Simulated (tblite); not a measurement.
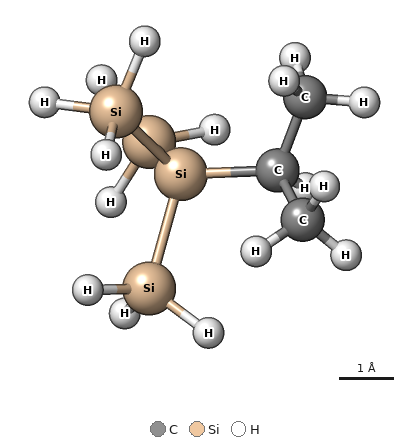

The structure as given in the input (ball-and-stick view, seen at a tilt). Bond lengths as drawn: C–C 1.51 to 1.53 Å, C–H 1.10 to 1.12 Å, C–Si 1.84 Å, H–Si 1.46 to 1.48 Å and Si–Si 2.22 to 2.25 Å.

## Run report: C3H16Si4, geometry relaxation (part 1 of 2)

System: C3H16Si4.
Method: GFN2-xTB geometry optimisation, gas phase (tblite 0.8.0).

It belongs to a series of runs on one base structure; here: constitutional isomer.

## Input
```
{"job": {"kind": "relax", "xc": "GFN2-xTB", "basis": "xTB"}, "charge": 0, "multiplicity": 1}
C      1.659100    -1.359600    -0.728200
C      1.147200     0.077800    -0.593600
C      2.171900     0.804700     0.249900
Si    -0.579900     0.190800     0.041300
Si    -0.764000    -0.055100     2.253000
Si    -1.701200    -1.522400    -0.883000
Si    -1.625100     2.057800    -0.533800
H      2.502000    -1.491500    -0.025400
H      0.807500    -2.024200    -0.502300
H      2.043100    -1.560500    -1.747200
H      1.181600     0.513500    -1.612400
H      1.959100     1.888200     0.324600
H      2.267600     0.304200     1.233100
H      3.141900     0.718600    -0.299800
H     -0.769400    -1.481000     2.547400
H     -2.102400     0.463500     2.630500
H      0.239000     0.673900     3.017200
H     -0.832300    -2.391000    -1.674900
H     -2.714600    -0.928700    -1.760600
H     -2.412000    -2.209900     0.188300
H     -2.839200     1.691900    -1.293200
H     -2.043900     2.856600     0.621700
H     -0.741000     2.808900    -1.442800
```

The first line tells a small driver script what to run in tblite; the rest is the geometry in Å.

Launched with:
```bash
OMP_NUM_THREADS=1 python <driver script> task.json out
```

## Output
```
step      E/eV     max force
  0    -582.87864    2.053
  1    -583.06127    0.935
  2    -583.19050    0.753
  3    -583.25329    0.700
  4    -583.35932    0.578
  5    -583.42161    0.498
  6    -583.46866    0.376
  7    -583.51217    0.484
  8    -583.55607    0.543
  9    -583.59798    0.457
 10    -583.62379    0.233
 11    -583.63207    0.199
 12    -583.63639    0.163
 13    -583.64144    0.148
 14    -583.64613    0.131
 15    -583.64967    0.117
 16    -583.65179    0.117
 17    -583.65347    0.113
 18    -583.65539    0.114
 19    -583.65773    0.133
 20    -583.66038    0.144
 21    -583.66333    0.118
 22    -583.66661    0.134
 23    -583.67022    0.139
 24    -583.67402    0.178
 25    -583.67763    0.161
 26    -583.68120    0.145
 27    -583.68515    0.184
 28    -583.68901    0.196
 29    -583.69240    0.125
 30    -583.69551    0.123
 31    -583.69832    0.121
 32    -583.70086    0.170
 33    -583.70320    0.144
 34    -583.70536    0.117
 35    -583.70754    0.109
 36    -583.70972    0.147
 37    -583.71160    0.164
 38    -583.71322    0.120
 39    -583.71473    0.087
 40    -583.71597    0.081
 41    -583.71690    0.094
 42    -583.71779    0.094
 43    -583.71899    0.090
 44    -583.72087    0.137
 45    -583.72338    0.148
 46    -583.72587    0.101
 47    -583.72813    0.122
 48    -583.73088    0.137
 49    -583.73507    0.196
 50    -583.74072    0.243
 51    -583.74669    0.208
 52    -583.75188    0.166
 53    -583.75586    0.145
 54    -583.75785    0.199
 55    -583.76338    0.188
 56    -583.76942    0.202
 57    -583.77763    0.252
 58    -583.78382    0.277
 59    -583.79181    0.261
 60    -583.80299    0.241
 61    -583.80837    0.216
 62    -583.81358    0.227
 63    -583.81974    0.175
 64    -583.82926    0.130
 65    -583.83308    0.162
 66    -583.83627    0.130
 67    -583.83786    0.131
 68    -583.83939    0.114
 69    -583.84115    0.093
 70    -583.84319    0.078
 71    -583.84405    0.076
 72    -583.84530    0.070
 73    -583.84663    0.076
 74    -583.84859    0.083
 75    -583.85065    0.090
 76    -583.85268    0.090
 77    -583.85476    0.106
 78    -583.85712    0.141
 79    -583.85939    0.119
 80    -583.86114    0.079
 81    -583.86233    0.078
 82    -583.86324    0.059
 83    -583.86401    0.064
 84    -583.86460    0.071
 85    -583.86514    0.052
 86    -583.86571    0.049
 87    -583.86666    0.053
 88    -583.86730    0.054
 89    -583.86804    0.059
 90    -583.86850    0.055
 91    -583.86896    0.053
 92    -583.86942    0.043
 93    -583.86988    0.035
 94    -583.87018    0.030
 95    -583.87032    0.026
 96    -583.87040    0.017
 97    -583.87047    0.015
 98    -583.87055    0.017
 99    -583.87064    0.024
100    -583.87073    0.030
101    -583.87083    0.026
102    -583.87093    0.020
103    -583.87102    0.022
104    -583.87111    0.020
105    -583.87120    0.020
106    -583.87128    0.016
107    -583.87138    0.019
108    -583.87150    0.020
109    -583.87163    0.028
110    -583.87175    0.029
111    -583.87186    0.021
112    -583.87196    0.020
113    -583.87207    0.021
114    -583.87220    0.029
115    -583.87238    0.038
116    -583.87264    0.040
117    -583.87308    0.057
118    -583.87370    0.071
119    -583.87439    0.066
120    -583.87499    0.047
121    -583.87540    0.039
122    -583.87572    0.037
123    -583.87601    0.037
124    -583.87626    0.051
125    -583.87648    0.041
126    -583.87673    0.037
127    -583.87703    0.039
128    -583.87726    0.037
129    -583.87758    0.035
130    -583.87781    0.033
131    -583.87803    0.044
132    -583.87825    0.039
133    -583.87847    0.029
134    -583.87864    0.024
135    -583.87874    0.022
136    -583.87884    0.022
137    -583.87896    0.027
138    -583.87911    0.029
139    -583.87931    0.030
140    -583.87956    0.030
141    -583.87985    0.036
142    -583.88018    0.037
143    -583.88053    0.038
144    -583.88083    0.073
145    -583.88130    0.058
146    -583.88188    0.052
147    -583.88247    0.047
148    -583.88298    0.049
149    -583.88343    0.047
150    -583.88370    0.036
151    -583.88396    0.032
152    -583.88421    0.025
153    -583.88448    0.025
154    -583.88463    0.020
155    -583.88479    0.023
156    -583.88491    0.024
157    -583.88503    0.022
158    -583.88517    0.019
159    -583.88531    0.024
160    -583.88544    0.024
161    -583.88554    0.020
162    -583.88563    0.022
163    -583.88572    0.022
164    -583.88582    0.028
165    -583.88591    0.032
166    -583.88600    0.020
167    -583.88608    0.017
168    -583.88614    0.016
169    -583.88619    0.015
170    -583.88624    0.013
171    -583.88629    0.013
172    -583.88636    0.021
173    -583.88645    0.026
174    -583.88654    0.029
175    -583.88663    0.026
176    -583.88670    0.022
177    -583.88678    0.020
178    -583.88689    0.024
179    -583.88701    0.036
180    -583.88717    0.048
181    -583.88731    0.035
182    -583.88741    0.018
183    -583.88747    0.015
184    -583.88753    0.012
185    -583.88758    0.016
186    -583.88762    0.015
187    -583.88766    0.012
188    -583.88769    0.010
189    -583.88771    0.010
```

## Trajectory as extended XYZ (Å, eV, eV/Å), 10 of the 190 frames kept, from step=0 to step=189
```
23
Properties=species:S:1:pos:R:3:forces:R:3 step=0 energy=-582.87864
C     1.6591   -1.3596   -0.7282    0.0550  -0.2860  -0.0670
C     1.1472    0.0778   -0.5936    1.7120   0.0290  -1.1320
C     2.1719    0.8047    0.2499    0.8950   0.5300  -0.3780
Si   -0.5799    0.1908    0.0413   -0.3730  -0.3230   0.3050
Si   -0.7640   -0.0551    2.2530   -0.3410   0.0390   1.2310
Si   -1.7012   -1.5224   -0.8830   -0.7250  -0.5160  -0.6590
Si   -1.6251    2.0578   -0.5338   -0.6510   1.4130  -0.7980
H     2.5020   -1.4915   -0.0254   -0.6160  -0.3790  -0.3320
H     0.8075   -2.0242   -0.5023    1.0830  -0.1930  -0.0370
H     2.0431   -1.5605   -1.7472   -0.3040  -0.0290   0.5880
H     1.1816    0.5135   -1.6124   -0.0800   0.0860   0.3330
H     1.9591    1.8882    0.3246    0.0090  -0.6060   0.3190
H     2.2676    0.3042    1.2331   -0.0520   0.6520  -0.4680
H     3.1419    0.7186   -0.2998   -0.4460   0.1490   0.6800
H    -0.7694   -1.4810    2.5474    0.0800  -0.1100   0.3220
H    -2.1024    0.4635    2.6305    0.3130  -0.1230   0.0530
H     0.2390    0.6739    3.0172    0.0210  -0.0740   0.2440
H    -0.8323   -2.3910   -1.6749   -0.4050  -0.2380  -0.1010
H    -2.7146   -0.9287   -1.7606   -0.0520  -0.2670  -0.0740
H    -2.4120   -2.2099    0.1883   -0.0360  -0.2860  -0.1000
H    -2.8392    1.6919   -1.2932    0.1440   0.2440   0.1240
H    -2.0439    2.8566    0.6217    0.0310   0.0900  -0.1760
H    -0.7410    2.8089   -1.4428   -0.2630   0.2000   0.1240
23
Properties=species:S:1:pos:R:3:forces:R:3 step=21 energy=-583.66333
C     1.7393   -1.4057   -0.7290    0.0040   0.0830   0.0160
C     1.2253    0.0401   -0.6102   -0.0760   0.0390   0.0360
C     2.1874    0.8679    0.2380    0.0240  -0.0260  -0.0110
Si   -0.6156    0.1459    0.0268   -0.0040   0.0100   0.0470
Si   -0.7302   -0.0926    2.3689    0.0210   0.0020  -0.0860
Si   -1.8232   -1.6061   -0.9854    0.0100   0.0660   0.0260
Si   -1.6004    2.1886   -0.6197    0.0680  -0.0940   0.0240
H     2.5649   -1.5792   -0.0414   -0.0110   0.0280   0.0110
H     0.9696   -2.1423   -0.4962    0.0690   0.0460  -0.0690
H     2.1034   -1.5960   -1.7373   -0.0240  -0.0880   0.0540
H     1.2381    0.4927   -1.6095   -0.0520  -0.0710   0.0000
H     1.8736    1.9100    0.3022   -0.0250  -0.0670  -0.0050
H     2.2701    0.4651    1.2461   -0.0940   0.0240   0.0240
H     3.1821    0.8377   -0.2053    0.0450   0.0820  -0.0060
H    -0.6855   -1.4906    2.8110    0.0170   0.0080  -0.0040
H    -2.0371    0.4311    2.7824    0.0110  -0.0140   0.0200
H     0.2615    0.6111    3.1899    0.0030  -0.0060  -0.0490
H    -1.0862   -2.5681   -1.8110   -0.0320   0.0110   0.0110
H    -2.8805   -1.0788   -1.8493   -0.0230   0.0040  -0.0250
H    -2.5032   -2.3834    0.0551    0.0070  -0.0430  -0.0150
H    -2.8353    1.8980   -1.3533   -0.0260   0.0180  -0.0050
H    -1.9939    3.0070    0.5309    0.0230  -0.0060   0.0040
H    -0.8291    3.0747   -1.4936    0.0660  -0.0040   0.0010
23
Properties=species:S:1:pos:R:3:forces:R:3 step=42 energy=-583.71779
C     1.7772   -1.4030   -0.6551   -0.0150   0.0020  -0.0010
C     1.1645    0.0040   -0.6269   -0.0190   0.0190  -0.0010
C     2.0265    0.9440    0.2082    0.0170   0.0150   0.0120
Si   -0.6709    0.0615    0.0094   -0.0730  -0.0070   0.0590
Si   -0.6767   -0.1486    2.3495    0.0000  -0.0120   0.0340
Si   -1.9193   -1.6349   -1.0221    0.0050  -0.0060  -0.0090
Si   -1.4787    2.1721   -0.6120   -0.0190   0.0330  -0.0120
H     2.5451   -1.5005    0.1096   -0.0330  -0.0200   0.0150
H     1.0353   -2.1801   -0.4791   -0.0150  -0.0030   0.0050
H     2.2375   -1.6093   -1.6192    0.0510   0.0010   0.0210
H     1.1675    0.3978   -1.6489   -0.0500  -0.0280  -0.0390
H     1.6136    1.9515    0.2175   -0.0070   0.0190  -0.0350
H     2.0743    0.5922    1.2361    0.0710   0.0070   0.0310
H     3.0415    0.9983   -0.1828    0.0230  -0.0060  -0.0150
H    -0.5316   -1.5237    2.8394    0.0130   0.0030  -0.0260
H    -1.9473    0.3435    2.8945    0.0070  -0.0200  -0.0390
H     0.3622    0.6249    3.0395   -0.0160  -0.0150   0.0060
H    -1.1770   -2.5303   -1.9136   -0.0130   0.0010   0.0000
H    -3.0020   -1.0669   -1.8314    0.0170  -0.0050   0.0040
H    -2.5738   -2.4958   -0.0301    0.0340   0.0110  -0.0120
H    -2.7272    2.0663   -1.3743    0.0160   0.0070   0.0090
H    -1.7840    3.0111    0.5515    0.0150   0.0020  -0.0200
H    -0.5617    2.9529   -1.4496   -0.0090   0.0020   0.0120
23
Properties=species:S:1:pos:R:3:forces:R:3 step=63 energy=-583.81974
C     1.6983   -1.3955   -0.4505    0.0460  -0.0380   0.0430
C     1.0716   -0.0168   -0.6234   -0.0500   0.0190   0.0510
C     1.9860    1.0421   -0.0149    0.0360  -0.0170  -0.0250
Si   -0.7369    0.0869    0.0751    0.1340  -0.1080  -0.0330
Si   -0.6630   -0.2779    2.3828    0.0280  -0.0500   0.1500
Si   -1.9194   -1.6064   -1.0331   -0.0480  -0.0880  -0.0380
Si   -1.3917    2.2318   -0.5687   -0.0300   0.0760   0.0040
H     1.9978   -1.5485    0.5887   -0.0410  -0.0130  -0.1120
H     1.0030   -2.1894   -0.7252    0.0610   0.0520  -0.0040
H     2.5824   -1.4894   -1.0841    0.0030  -0.0390   0.1200
H     1.0058    0.1791   -1.7018   -0.0070   0.0300   0.0270
H     1.5522    2.0381   -0.0596   -0.0660   0.0120  -0.0810
H     2.2033    0.8293    1.0302   -0.0500  -0.0930   0.0080
H     2.9286    1.0646   -0.5549    0.1540   0.0340   0.0010
H    -0.3475   -1.6616    2.7678   -0.0100   0.0430  -0.0630
H    -1.9793    0.0039    2.9666    0.0150   0.0150  -0.0080
H     0.3010    0.5406    3.1311   -0.0360   0.0080  -0.0530
H    -1.1668   -2.3963   -2.0156    0.0270   0.0420   0.0120
H    -3.0466   -1.0636   -1.7974   -0.0380  -0.0150   0.0650
H    -2.4456   -2.6014   -0.0881   -0.0280   0.0790  -0.0420
H    -2.6272    2.2439   -1.3446   -0.1200  -0.0250  -0.0400
H    -1.6145    3.1378    0.5587    0.0120   0.0220   0.0350
H    -0.3963    2.8757   -1.4290    0.0090   0.0530  -0.0160
```

Cost: the GFN2-xTB geometry optimisation behind this (23 atoms in its input) took 2 s on one thread of Arm Neoverse V2, with a peak memory of 0.18 GiB. The host was shared with other jobs.
